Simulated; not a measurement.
**Geometry relaxation, with input and output: CH5InOS**

CH5InOS, SMILES C[O][InH][SH], computed with RKS r2SCAN-D4/def2-SVP.

Figures and captions count atoms from 1; the log counts them from 0 in places.

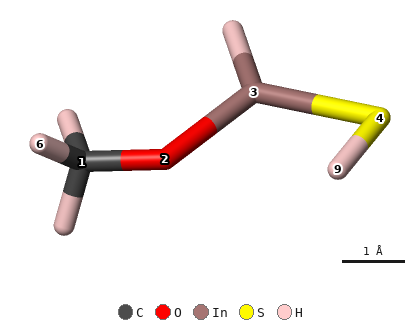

The structure as given in the input (stick view, seen at a tilt; atoms are numbered from 1 in the order of the input). Sticks mark near contacts. Bond lengths as drawn: C–H 1.12 Å, C–O 1.41 Å, H–In 1.73 Å, H–S 1.37 Å, In–O 2.03 Å and In–S 2.41 Å.

The input
```yaml
crystal:
  periodic: [false, false, false]
  atoms:
    - { symbol: C, position_ang: [-0.094288, 1.639793, 0.033368] }
    - { symbol: O, position_ang: [-0.385464, 0.308466, 0.386142] }
    - { symbol: In, position_ang: [0.517402, -1.293991, -0.465587] }
    - { symbol: S, position_ang: [-0.461651, -3.236797, 0.57158] }
    - { symbol: H, position_ang: [-0.992521, 2.144401, -0.397383] }
    - { symbol: H, position_ang: [0.206298, 2.227462, 0.933383] }
    - { symbol: H, position_ang: [0.729147, 1.757717, -0.715225] }
    - { symbol: H, position_ang: [1.732461, -1.122591, -1.679831] }
    - { symbol: H, position_ang: [-1.251384, -2.424451, 1.333553] }
basis:
  gaussian: { orbitals: def2-SVP }
hamiltonian:
  xc: r2scan
  dispersion: d4
output:
  forces: true
relax:
  f_tol: 0.003
  max_steps: 120
```

Machine: 1 thread of Arm Neoverse V1, 24 GiB of memory available, shared host.

Run as:
```bash
dft run input.yaml --threads 1 --pin off --max-ram 2560MiB --backend cpu --events-out ev --progress --plain --runs-dir out
```

What the program printed
```
The last accepted step is kept in [file] (removed where the run ends without a failure and the disk answers)
Engine: dft, aarch64-unknown-linux-gnu
Functional definition: r2SCAN
  parameter k0 = 0.174
  parameter k1 = 0.065
  parameter a1 = 4.9479
  exchange = r2scan_x(k0 = k0, k1 = k1, a1 = a1)
  correlation = r2scan_c
1112 factors; their error is unknown
mean field evaluation 1: about -19161.8151 eV, gradient 5.6e1 eV
mean field evaluation 2: about -19057.8585 eV, gradient 1.8e2 eV
mean field evaluation 4: about -19168.2123 eV, gradient 1.7e1 eV
mean field evaluation 8: about -19168.9294 eV, gradient 8.2e-2 eV
mean field evaluation 16: about -19168.8885 eV, gradient 2.8e-5 eV
mean field -19168.88846996 eV, -704.4436581316 hartree, gradient 2.7e-5 eV, S^2 0.000000; 0 other end points of the search recorded, 0 dependent functions left out
the calculation of the forces begins
reference -19168.88848381 eV, -704.4436586406 hartree; 28, 28 occupied and 69, 69 virtual orbitals, 1112 factors
relax step   1: F+E_penalty+E_count = -19168.92943477 eV  Δ(F+E_penalty+E_count) = +0.000e0 eV  max|allowed force component| = 3.210e-1 eV/Å  Δτ_max = 0.0000 Å  (29 SCF iters, accepted)
these checks for a lower state are left out or cut short: starts, cluster_reference, orbital_swaps, neighbouring_geometries, increment
1112 factors; their error is unknown
mean field -19168.90079498 eV, -704.4441110681 hartree, gradient 1.3e-5 eV, S^2 0.000000; 0 other end points of the search recorded, 0 dependent functions left out
the calculation of the forces begins
reference -19168.90080882 eV, -704.4441115766 hartree; 28, 28 occupied and 69, 69 virtual orbitals, 1112 factors
relax step   2: F+E_penalty+E_count = -19168.94202273 eV  Δ(F+E_penalty+E_count) = -1.259e-2 eV  max|allowed force component| = 8.690e-2 eV/Å  Δτ_max = 0.0298 Å  (31 SCF iters, accepted)
these checks for a lower state are left out or cut short: starts, cluster_reference, orbital_swaps, neighbouring_geometries, increment
1112 factors; their error is unknown
mean field -19168.90205008 eV, -704.4441571921 hartree, gradient 1.3e-5 eV, S^2 0.000000; 0 other end points of the search recorded, 0 dependent functions left out
the calculation of the forces begins
reference -19168.90206393 eV, -704.4441577008 hartree; 28, 28 occupied and 69, 69 virtual orbitals, 1112 factors
relax step   3: F+E_penalty+E_count = -19168.94322332 eV  Δ(F+E_penalty+E_count) = -1.201e-3 eV  max|allowed force component| = 2.214e-2 eV/Å  Δτ_max = 0.0138 Å  (32 SCF iters, accepted)
these checks for a lower state are left out or cut short: starts, cluster_reference, orbital_swaps, neighbouring_geometries, increment
1112 factors; their error is unknown
mean field evaluation 32: about -19168.9421 eV, gradient 4.7e-1 eV
mean field -19168.90224473 eV, -704.4441643452 hartree, gradient 1.3e-5 eV, S^2 0.000000; 0 other end points of the search recorded, 0 dependent functions left out
the calculation of the forces begins
reference -19168.90225858 eV, -704.4441648540 hartree; 28, 28 occupied and 69, 69 virtual orbitals, 1112 factors
relax step   4: F+E_penalty+E_count = -19168.94339424 eV  Δ(F+E_penalty+E_count) = -1.709e-4 eV  max|allowed force component| = 1.260e-2 eV/Å  Δτ_max = 0.0091 Å  (32 SCF iters, accepted)
these checks for a lower state are left out or cut short: starts, cluster_reference, orbital_swaps, neighbouring_geometries, increment
1112 factors; their error is unknown
mean field -19168.90228329 eV, -704.4441657622 hartree, gradient 1.2e-5 eV, S^2 0.000000; 0 other end points of the search recorded, 0 dependent functions left out
the calculation of the forces begins
reference -19168.90229714 eV, -704.4441662712 hartree; 28, 28 occupied and 69, 69 virtual orbitals, 1112 factors
relax step   5: F+E_penalty+E_count = -19168.94343675 eV  Δ(F+E_penalty+E_count) = -4.251e-5 eV  max|allowed force component| = 1.154e-2 eV/Å  Δτ_max = 0.0087 Å  (25 SCF iters, accepted)
these checks for a lower state are left out or cut short: starts, cluster_reference, orbital_swaps, neighbouring_geometries, increment
1112 factors; their error is unknown
mean field -19168.90229867 eV, -704.4441663273 hartree, gradient 1.4e-5 eV, S^2 0.000000; 0 other end points of the search recorded, 0 dependent functions left out
the calculation of the forces begins
reference -19168.90231252 eV, -704.4441668363 hartree; 28, 28 occupied and 69, 69 virtual orbitals, 1112 factors
relax step   6: F+E_penalty+E_count = -19168.94345298 eV  Δ(F+E_penalty+E_count) = -1.623e-5 eV  max|allowed force component| = 1.590e-3 eV/Å  Δτ_max = 0.0050 Å  (25 SCF iters, accepted)
these checks for a lower state are left out or cut short: starts, cluster_reference, orbital_swaps, neighbouring_geometries, increment
1112 factors; their error is unknown
mean field -19168.90230658 eV, -704.4441666180 hartree, gradient 1.2e-5 eV, S^2 0.000000; 0 other end points of the search recorded, 0 dependent functions left out
the calculation of the forces begins
reference -19168.90232043 eV, -704.4441671271 hartree; 28, 28 occupied and 69, 69 virtual orbitals, 1112 factors
relax step   7: F+E_penalty+E_count = -19168.94346609 eV  Δ(F+E_penalty+E_count) = -1.312e-5 eV  max|allowed force component| = 7.651e-3 eV/Å  Δτ_max = 0.0095 Å  (32 SCF iters, accepted)
these checks for a lower state are left out or cut short: starts, cluster_reference, orbital_swaps, neighbouring_geometries, increment
1112 factors; their error is unknown
mean field -19168.90230729 eV, -704.4441666441 hartree, gradient 2.3e-5 eV, S^2 0.000000; 0 other end points of the search recorded, 0 dependent functions left out
the calculation of the forces begins
reference -19168.90232114 eV, -704.4441671531 hartree; 28, 28 occupied and 69, 69 virtual orbitals, 1112 factors
relax step   8: F+E_penalty+E_count = -19168.94346979 eV  Δ(F+E_penalty+E_count) = -3.697e-6 eV  max|allowed force component| = 6.329e-3 eV/Å  Δτ_max = 0.0041 Å  (24 SCF iters, accepted)
these checks for a lower state are left out or cut short: starts, cluster_reference, orbital_swaps, neighbouring_geometries, increment
1112 factors; their error is unknown
mean field evaluation 64: about -19168.9426 eV, gradient 3.2e-1 eV
mean field -19168.90230651 eV, -704.4441666156 hartree, gradient 1.2e-5 eV, S^2 0.000000; 0 other end points of the search recorded, 0 dependent functions left out
the calculation of the forces begins
reference -19168.90232036 eV, -704.4441671246 hartree; 28, 28 occupied and 69, 69 virtual orbitals, 1112 factors
relax step   9: F+E_penalty+E_count = -19168.94347358 eV  Δ(F+E_penalty+E_count) = -3.791e-6 eV  max|allowed force component| = 1.516e-3 eV/Å  Δτ_max = 0.0077 Å  (32 SCF iters, accepted)
these checks for a lower state are left out or cut short: starts, cluster_reference, orbital_swaps, neighbouring_geometries, increment
1112 factors; their error is unknown
mean field -19168.90231258 eV, -704.4441668388 hartree, gradient 9.2e-6 eV, S^2 0.000000; 0 other end points of the search recorded, 0 dependent functions left out
the calculation of the forces begins
reference -19168.90232643 eV, -704.4441673478 hartree; 28, 28 occupied and 69, 69 virtual orbitals, 1112 factors
relax step  10: F+E_penalty+E_count = -19168.94347707 eV  Δ(F+E_penalty+E_count) = -3.489e-6 eV  max|allowed force component| = 2.582e-3 eV/Å  Δτ_max = 0.0036 Å  (25 SCF iters, accepted)
1112 factors; their error is unknown
mean field evaluation 96: about -19168.9023 eV, gradient 4.6e-6 eV
```

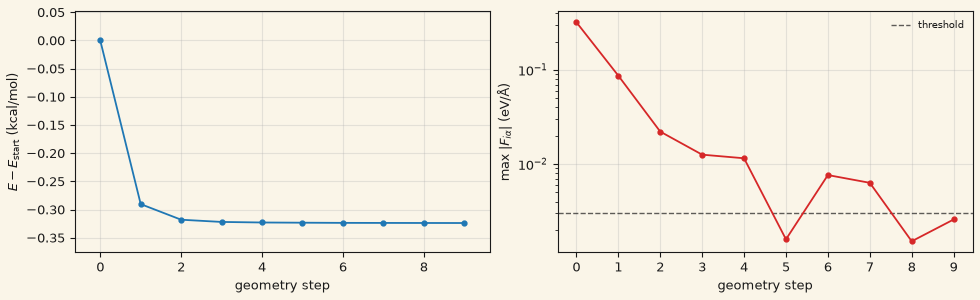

Progress of the relaxation, step by step (the first geometry is step 0 here and step 1 in the log).

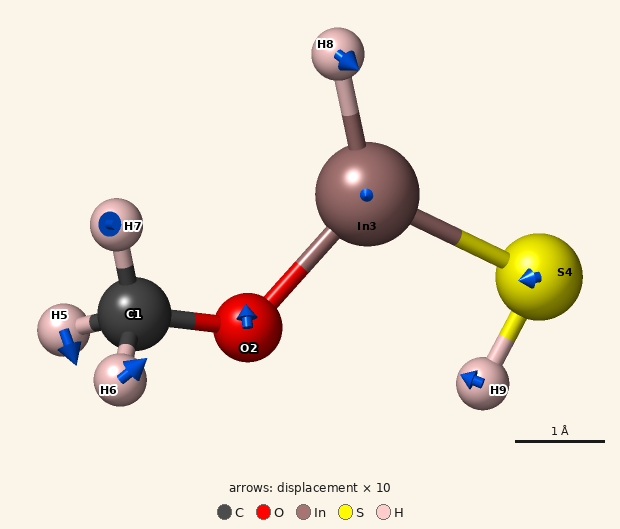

The starting structure with the displacements as blue arrows, magnified 10 times (ball-and-stick view, seen at a tilt). The two geometries are laid on each other by the best rigid fit. Over 9 geometry steps the energy falls by 0.32 kcal/mol. The largest force component goes from 0.32 to 0.0026 eV/Å. The atom that moves furthest after the best rigid fit is H5 (0.044 Å). By element the largest moves are H 0.044 Å, O 0.028 Å, S 0.027 Å, In 0.012 Å, C 0.007 Å. Among the contacts that change: O2–In3 2.027 → 2.004 Å, In3–H8 1.726 → 1.709 Å, In3–S4 2.410 → 2.393 Å, S4–H9 1.365 → 1.355 Å. (Atoms are counted from 1 in the order of the input.)

```
mean field -19168.90231258 eV, -704.4441668388 hartree, gradient 1.1e-5 eV, S^2 0.000000; 1 other end points of the search recorded, 0 dependent functions left out
the calculation of the forces begins
reference -19168.90232643 eV, -704.4441673478 hartree; 28, 28 occupied and 69, 69 virtual orbitals, 1112 factors
Total energy: -19168.94349092 eV, -704.4456801148 hartree
Atom 0 at    -0.097727     1.634867     0.030681 Å, force     0.000860     0.002284    -0.001214 eV/Å
Atom 1 at    -0.378997     0.302115     0.359553 Å, force    -0.001193    -0.002582    -0.000065 eV/Å
Atom 2 at     0.525234    -1.287393    -0.459699 Å, force     0.000263     0.001783     0.000532 eV/Å
Atom 3 at    -0.458775    -3.210236     0.571419 Å, force    -0.000404     0.000142     0.000129 eV/Å
Atom 4 at    -1.003880     2.142254    -0.355342 Å, force     0.000919    -0.000651     0.000473 eV/Å
Atom 5 at     0.232196     2.196903     0.926607 Å, force     0.000128     0.000165    -0.000615 eV/Å
Atom 6 at     0.694099     1.761016    -0.738199 Å, force    -0.000694    -0.000229     0.000958 eV/Å
Atom 7 at     1.743006    -1.134942    -1.649069 Å, force    -0.000025    -0.000200    -0.000291 eV/Å
Atom 8 at    -1.255154    -2.404575     1.314049 Å, force     0.000148    -0.000712     0.000094 eV/Å
Dipole moment:     0.221661     0.221643    -0.225269 e Å
```

Trajectory as extended XYZ (Å, eV, eV/Å), 10 frames, from step=1 to step=10
```
9
Properties=species:S:1:pos:R:3:forces:R:3 step=1 energy=-19168.92943
C    -0.0943    1.6398    0.0334   -0.0136   0.1047   0.0048
O    -0.3855    0.3085    0.3861    0.2401  -0.0486  -0.2427
In    0.5174   -1.2940   -0.4656   -0.1157   0.1735   0.1061
S    -0.4617   -3.2368    0.5716   -0.0739   0.3210   0.0654
H    -0.9925    2.1444   -0.3974    0.2025  -0.1438   0.1044
H     0.2063    2.2275    0.9334   -0.0706  -0.1586  -0.1990
H     0.7291    1.7577   -0.7152   -0.1830  -0.0652   0.1680
H     1.7325   -1.1226   -1.6798   -0.1417  -0.0217   0.1441
H    -1.2514   -2.4245    1.3336    0.1559  -0.1611  -0.1511
9
Properties=species:S:1:pos:R:3:forces:R:3 step=2 energy=-19168.94202
C    -0.0930    1.6301    0.0322   -0.0207   0.0460   0.0184
O    -0.3804    0.3016    0.3814    0.0467   0.0538  -0.0525
In    0.5132   -1.2835   -0.4626   -0.0442   0.0413   0.0444
S    -0.4538   -3.2108    0.5633   -0.0869   0.0103   0.0862
H    -0.9887    2.1293   -0.3942    0.0627  -0.0371   0.0340
H     0.2073    2.2115    0.9290   -0.0230  -0.0409  -0.0626
H     0.7251    1.7452   -0.7139   -0.0520  -0.0190   0.0476
H     1.7129   -1.1166   -1.6581    0.0619   0.0104  -0.0618
H    -1.2427   -2.4069    1.3229    0.0557  -0.0649  -0.0537
9
Properties=species:S:1:pos:R:3:forces:R:3 step=3 energy=-19168.94322
C    -0.0927    1.6335    0.0316   -0.0052  -0.0085   0.0070
O    -0.3752    0.3039    0.3760    0.0130   0.0221  -0.0174
In    0.5147   -1.2840   -0.4633   -0.0156   0.0076   0.0171
S    -0.4577   -3.2123    0.5675   -0.0122  -0.0084   0.0122
H    -0.9885    2.1303   -0.3909   -0.0014  -0.0023   0.0032
H     0.2070    2.2115    0.9278   -0.0015  -0.0013   0.0012
H     0.7223    1.7514   -0.7141   -0.0020  -0.0017   0.0013
H     1.7194   -1.1166   -1.6629    0.0064  -0.0059  -0.0062
H    -1.2493   -2.4178    1.3283    0.0186  -0.0016  -0.0185
9
Properties=species:S:1:pos:R:3:forces:R:3 step=4 energy=-19168.94339
C    -0.0937    1.6355    0.0314    0.0009   0.0126  -0.0027
O    -0.3760    0.3054    0.3693   -0.0017  -0.0114   0.0030
In    0.5154   -1.2859   -0.4609    0.0016   0.0025  -0.0053
S    -0.4576   -3.2153    0.5686    0.0011   0.0039   0.0002
H    -0.9912    2.1348   -0.3847    0.0000  -0.0006   0.0018
H     0.2097    2.2088    0.9294   -0.0002  -0.0003   0.0003
H     0.7183    1.7571   -0.7171   -0.0015  -0.0022   0.0008
H     1.7222   -1.1249   -1.6605    0.0017  -0.0041   0.0007
H    -1.2470   -2.4155    1.3246   -0.0019  -0.0004   0.0011
9
Properties=species:S:1:pos:R:3:forces:R:3 step=5 energy=-19168.94344
C    -0.0948    1.6357    0.0321   -0.0003   0.0115  -0.0012
O    -0.3754    0.3046    0.3676    0.0007  -0.0086   0.0003
In    0.5177   -1.2855   -0.4627   -0.0018  -0.0050   0.0006
S    -0.4576   -3.2128    0.5692    0.0003   0.0032   0.0001
H    -0.9937    2.1351   -0.3805   -0.0008   0.0000   0.0005
H     0.2102    2.2074    0.9306    0.0005  -0.0005   0.0009
H     0.7151    1.7597   -0.7181   -0.0002  -0.0013  -0.0005
H     1.7264   -1.1325   -1.6614    0.0013   0.0007   0.0000
H    -1.2478   -2.4118    1.3233    0.0003   0.0000  -0.0007
9
Properties=species:S:1:pos:R:3:forces:R:3 step=6 energy=-19168.94345
C    -0.0954    1.6359    0.0319   -0.0002   0.0001   0.0003
O    -0.3755    0.3040    0.3659    0.0000   0.0000  -0.0002
In    0.5190   -1.2861   -0.4627   -0.0001  -0.0016   0.0002
S    -0.4579   -3.2121    0.5697   -0.0002   0.0006   0.0002
H    -0.9958    2.1363   -0.3761   -0.0002   0.0000   0.0006
H     0.2135    2.2056    0.9304    0.0001  -0.0004  -0.0001
H     0.7115    1.7606   -0.7213   -0.0001   0.0003  -0.0006
H     1.7295   -1.1340   -1.6596    0.0007   0.0005  -0.0002
H    -1.2491   -2.4102    1.3218    0.0000   0.0006  -0.0003
9
Properties=species:S:1:pos:R:3:forces:R:3 step=7 energy=-19168.94347
C    -0.0965    1.6357    0.0317   -0.0001  -0.0077   0.0021
O    -0.3760    0.3027    0.3626   -0.0014   0.0061  -0.0003
In    0.5221   -1.2871   -0.4623    0.0016   0.0006  -0.0016
S    -0.4586   -3.2106    0.5708    0.0000  -0.0016   0.0001
H    -0.9997    2.1382   -0.3677    0.0024  -0.0006   0.0010
H     0.2198    2.2017    0.9300   -0.0003   0.0001  -0.0029
H     0.7047    1.7618   -0.7273   -0.0014   0.0018   0.0006
H     1.7355   -1.1362   -1.6565   -0.0004   0.0004   0.0007
H    -1.2512   -2.4061    1.3187   -0.0005   0.0008   0.0003
9
Properties=species:S:1:pos:R:3:forces:R:3 step=8 energy=-19168.94347
C    -0.0969    1.6353    0.0315   -0.0002  -0.0063   0.0015
O    -0.3764    0.3023    0.3619   -0.0018   0.0045  -0.0005
In    0.5229   -1.2874   -0.4621    0.0025   0.0008  -0.0004
S    -0.4590   -3.2102    0.5711   -0.0001  -0.0009  -0.0003
H    -1.0011    2.1388   -0.3642    0.0019  -0.0003   0.0006
H     0.2229    2.2003    0.9292    0.0000   0.0005  -0.0022
H     0.7018    1.7617   -0.7302   -0.0009   0.0014   0.0006
H     1.7379   -1.1360   -1.6546   -0.0009   0.0001   0.0001
H    -1.2520   -2.4047    1.3174   -0.0006   0.0001   0.0005
9
Properties=species:S:1:pos:R:3:forces:R:3 step=9 energy=-19168.94347
C    -0.0976    1.6347    0.0311    0.0007  -0.0015   0.0006
O    -0.3775    0.3017    0.3603   -0.0014   0.0006  -0.0004
In    0.5255   -1.2877   -0.4604   -0.0008   0.0013  -0.0009
S    -0.4597   -3.2096    0.5712    0.0009  -0.0005   0.0000
H    -1.0035    2.1404   -0.3578    0.0011  -0.0006   0.0004
H     0.2288    2.1977    0.9276    0.0004   0.0010  -0.0012
H     0.6962    1.7615   -0.7356   -0.0007   0.0004   0.0007
H     1.7418   -1.1355   -1.6514    0.0000  -0.0004   0.0007
H    -1.2540   -2.4030    1.3150   -0.0002  -0.0003   0.0001
9
Properties=species:S:1:pos:R:3:forces:R:3 step=10 energy=-19168.94348
C    -0.0977    1.6349    0.0307    0.0009   0.0023  -0.0012
O    -0.3790    0.3021    0.3596   -0.0012  -0.0026  -0.0001
In    0.5252   -1.2874   -0.4597    0.0003   0.0018   0.0005
S    -0.4588   -3.2102    0.5714   -0.0004   0.0001   0.0001
H    -1.0039    2.1423   -0.3553    0.0009  -0.0007   0.0005
H     0.2322    2.1969    0.9266    0.0001   0.0002  -0.0006
H     0.6941    1.7610   -0.7382   -0.0007  -0.0002   0.0010
H     1.7430   -1.1349   -1.6491    0.0000  -0.0002  -0.0003
H    -1.2552   -2.4046    1.3140    0.0001  -0.0007   0.0001
```

Summary

```json
{"quantity": "outcome", "value": "converged"}
{"quantity": "total energy", "value": "−19168.9435 eV"}
{"quantity": "mean-field energy", "value": "−19168.9023 eV"}
{"quantity": "largest force (length of the vector) at the end", "value": "0.003 eV/Å"}
{"quantity": "wall time", "value": "86 s"}
{"quantity": "peak memory", "value": "0.17 GiB"}
```
